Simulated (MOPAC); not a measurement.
# PM3 run of CH4O2S2 (SMILES OC(O)(S)S)

Aim: the vertical ionisation energy of CH4O2S2 at PM3, from 2 runs. 

The results are computed with MOPAC 23.2.5.

7 further runs of the same task are left out: 7 set aside as unsound or not needed.

### Step 1. The molecule

CH4O2S2: 9 atoms, total charge 0, spin state singlet. As SMILES, `OC(O)(S)S`. The shape was relaxed beforehand at PM3. This is one conformer, not always the lowest.

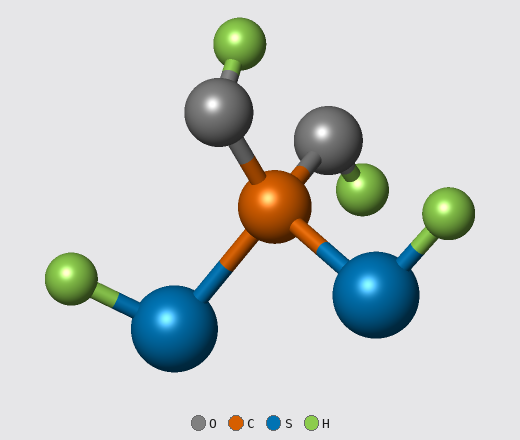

The structure, seen from a chosen angle (oxygen grey, carbon orange, sulfur blue, hydrogen green).

### Step 2. The harmonic vibrations at PM3

The input, run.mop:

```
PM3 FORCE THERMO SINGLET THREADS=1 AUX(PRECISION=6)
frequencies of CH4O2S2
OC(O)(S)S
O     -0.845712 +1    -0.149800 +1    -1.142859 +1
C      0.023452 +1     0.040681 +1    -0.067447 +1
O      0.824871 +1     0.986807 +1    -0.696156 +1
S      0.920202 +1    -1.485213 +1     0.560594 +1
S     -0.779339 +1     0.604245 +1     1.542125 +1
H     -1.599054 +1    -0.668266 +1    -0.889638 +1
H      0.452749 +1     1.105543 +1    -1.570807 +1
H      1.481680 +1    -1.922691 +1    -0.534919 +1
H     -0.498016 +1     1.883402 +1     1.512935 +1
```

Command:

```console
mopac run.mop
```

run.out, shortened:

```text
MOPAC v23.2.5
PM3 CALCULATION RESULTS
[...]
           Empirical Formula: C H4 O2 S2  =     9 atoms
      MOLECULAR POINT GROUP   :   C1
[...]
 DIPOLE           X         Y         Z       TOTAL
 POINT-CHG.    -0.724    -0.898     0.403     1.222
 HYBRID        -1.743     2.140    -0.198     2.767
 SUM           -2.467     1.243     0.204     2.770
          GRADIENT NORM =   0.04524
[...]
          ZERO POINT ENERGY      31.952 KCAL/MOL
[...]
 FREQUENCY           125.24         S 5 -- H 9         +53.3% (105.9%)      0.0%
[...]
 FREQUENCY           159.88         O 1 -- O 3         +18.0% (187.8%)      3.3%
[...]
 FREQUENCY          1693.57         S 5 -- H 9         +99.3% ( 99.8%)     99.9%
[...]
 FREQUENCY          1700.20         S 4 -- H 8         +99.3% ( 99.8%)     99.9%
[...]
 FREQUENCY          3785.40         O 3 -- H 7         +99.0% ( 99.9%)     99.8%
[...]
 FREQUENCY          3876.36         O 1 -- H 6         +98.9% ( 99.9%)    100.0%
[...]
   TEMP. (K)   PARTITION FUNCTION   H.O.F.    ENTHALPY  HEAT CAPACITY ENTROPY
                                   KCAL/MOL   CAL/MOLE    CAL/K/MOL  CAL/K/MOL
 298.00  VIB.     0.2413D+02                  2721.6435    18.1277    15.4596
         ROT.     0.1970D+06                   888.2803     2.9808    27.2069
         INT.     0.4755D+07                  3609.9238    21.1085    42.6664
         TRA.     0.1148D+28                  1480.4672     4.9680    40.0579
         TOT.                      -73.216    5090.3909    26.0765    82.7243
 200.00  VIB.     0.5412D+01                  1175.8850    13.1832     9.2350
         ROT.     0.1083D+06                   596.1613     2.9808    26.0182
[...]
           FORCE CONSTANT IN CARTESIAN COORDINATES (Millidynes/A)
    ATOM   CHEMICAL       X               Y               Z
   NUMBER   SYMBOL  FORCE CONSTANT  FORCE CONSTANT  FORCE CONSTANT
      1       O        8.159960        9.377770        0.958594
      2       C        7.651967        8.027662        3.913709
      3       O        8.947786        8.134394        0.589928
      4       S        1.541241        1.688814        2.604858
      5       S        0.977716        2.566384        2.205771
      6       H        1.929572        7.058295        0.272011
      7       H        6.785854        2.663849        0.084179
      8       H        0.417709        0.460847        1.251370
      9       H        0.194627        1.114694        0.814938
[...]
 * JOB ENDED NORMALLY *
[...]
```

Wall time 0.08 s (1 thread of Intel Xeon 6975P-C (Granite Rapids), shared host).

### Step 3. The doublet cation: the energy at PM3

The input, mol.mop:

```
PM3 DOUBLET 1SCF DISP CHARGE=1 AUX(PRECISION=6) THREADS=1


O     -0.845712 +1    -0.149800 +1    -1.142859 +1
C      0.023452 +1     0.040681 +1    -0.067447 +1
O      0.824871 +1     0.986807 +1    -0.696156 +1
S      0.920202 +1    -1.485213 +1     0.560594 +1
S     -0.779339 +1     0.604245 +1     1.542125 +1
H     -1.599054 +1    -0.668266 +1    -0.889638 +1
H      0.452749 +1     1.105543 +1    -1.570807 +1
H      1.481680 +1    -1.922691 +1    -0.534919 +1
H     -0.498016 +1     1.883402 +1     1.512935 +1
```

Command:

```console
mopac mol.mop
```

mol.out, shortened:

```text
MOPAC v23.2.5
PM3 CALCULATION RESULTS
[...]
           Empirical Formula: C H4 O2 S2  =     9 atoms
      MOLECULAR POINT GROUP   :   C1
[...]
     SCF FIELD WAS ACHIEVED
[...]
                              SUM =        140.99237 KCAL/MOL = FINAL HEAT OF FORMATION
          TOTAL ENERGY            =      -1130.37320 EV
          ELECTRONIC ENERGY       =      -3582.82096 EV
          CORE-CORE REPULSION     =       2452.44776 EV
          COSMO AREA              =        125.29 SQUARE ANGSTROMS
          COSMO VOLUME            =        116.47 CUBIC ANGSTROMS
          IONIZATION POTENTIAL    =         14.385615 EV
          ALPHA SOMO LUMO (EV)    =        -14.558 -7.156
          BETA  SOMO LUMO (EV)    =        -14.386 -8.825
          NO. OF ALPHA ELECTRONS  =         16
          NO. OF BETA  ELECTRONS  =         15
          MOLECULAR WEIGHT        =        112.1614         POINT GROUP:  C1
[...]
              NET ATOMIC CHARGES AND DIPOLE CONTRIBUTIONS
  ATOM NO.   TYPE          CHARGE      No. of ELECS.   s-Pop       p-Pop
    1          O          -0.276417        6.2764     1.80548     4.47093
    2          C           0.067336        3.9327     1.24240     2.69026
    3          O          -0.264677        6.2647     1.80891     4.45577
    4          S           0.133658        5.8663     1.89646     3.96988
    5          S           0.707992        5.2920     1.87511     3.41690
    6          H           0.245526        0.7545     0.75447
    7          H           0.269449        0.7306     0.73055
    8          H           0.071570        0.9284     0.92843
    9          H           0.045563        0.9544     0.95444
 DIPOLE           X         Y         Z       TOTAL
 POINT-CHG.    -3.061     1.051     3.522     4.783
 HYBRID         0.221     1.301    -2.481     2.811
 SUM           -2.840     2.352     1.040     3.831
[...]
                    (S**2)  =    0.812057
[...]
 * JOB ENDED NORMALLY *
[...]
```

It took 0.04 s on 1 thread of Intel Xeon 6975P-C (Granite Rapids), shared host.

### Step 4. Outcome

At PM3:

| quantity | value |
| --- | --- |
| run 2, PM3: heat of formation | -73.2 kcal/mol |
| run 2, PM3: lowest harmonic wavenumber | 125 cm⁻¹ |
| run 2, PM3: highest harmonic wavenumber | 3876 cm⁻¹ |
| run 2, PM3: zero-point energy | 133.7 kJ/mol |
| doublet cation: total energy | -41.54045 Eh |
| doublet cation: HOMO energy (over α and β) | -14.39 eV |
| doublet cation: LUMO energy (over α and β) | -8.82 eV |
| doublet cation: heat of formation | 141.0 kcal/mol |
| doublet cation: ⟨S²⟩ | 0.812 |
| vertical ionisation energy (to the doublet cation) | 9.289 eV |

**Reading.** The vertical ionisation energy comes to 9.29 eV (214 kcal/mol). All 21 modes (run 2, PM3) are real, so the shape is a minimum at this level.
